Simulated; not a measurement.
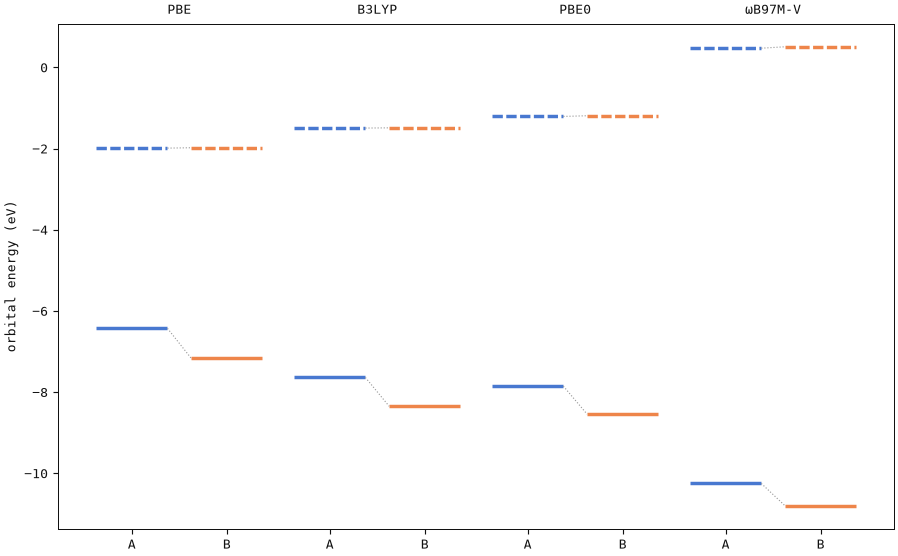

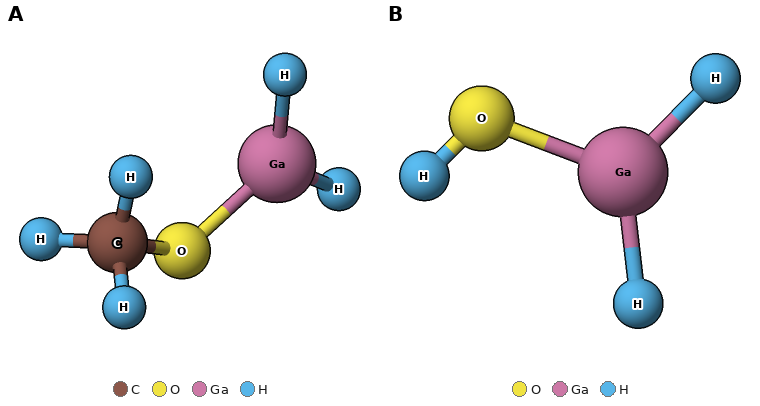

One change: A, CH₅GaO (SMILES C[O][GaH2]), becomes B, GaH₃O (SMILES [OH][GaH2]). CH₃ on O is replaced by H. HOMO (solid) and LUMO (dashed) computed in def2-TZVPP at PBE0-D4/def2-TZVP geometries, both minima by their frequencies, gas phase. Empty levels above zero depend strongly on the basis.

What does the change do to HOMO and LUMO?

Answer. PBE: the HOMO falls by 0.74 eV, the LUMO hardly moves, and the separation goes from 4.44 to 5.19 eV. B3LYP: the HOMO falls by 0.71 eV, the LUMO hardly moves, and the separation goes from 6.14 to 6.86 eV. PBE0: the HOMO falls by 0.69 eV, the LUMO rises by 0.02 eV, and the separation goes from 6.64 to 7.35 eV. ωB97M-V: the HOMO falls by 0.55 eV, the LUMO rises by 0.04 eV, and the separation goes from 10.72 to 11.31 eV.

Do the functionals agree on the effect?

Answer. They agree on the direction for both levels; the HOMO shift lies between −0.74 and −0.55 eV and the LUMO shift between 0.01 and 0.04 eV, while the separations themselves differ by up to 6.3 eV between functionals.
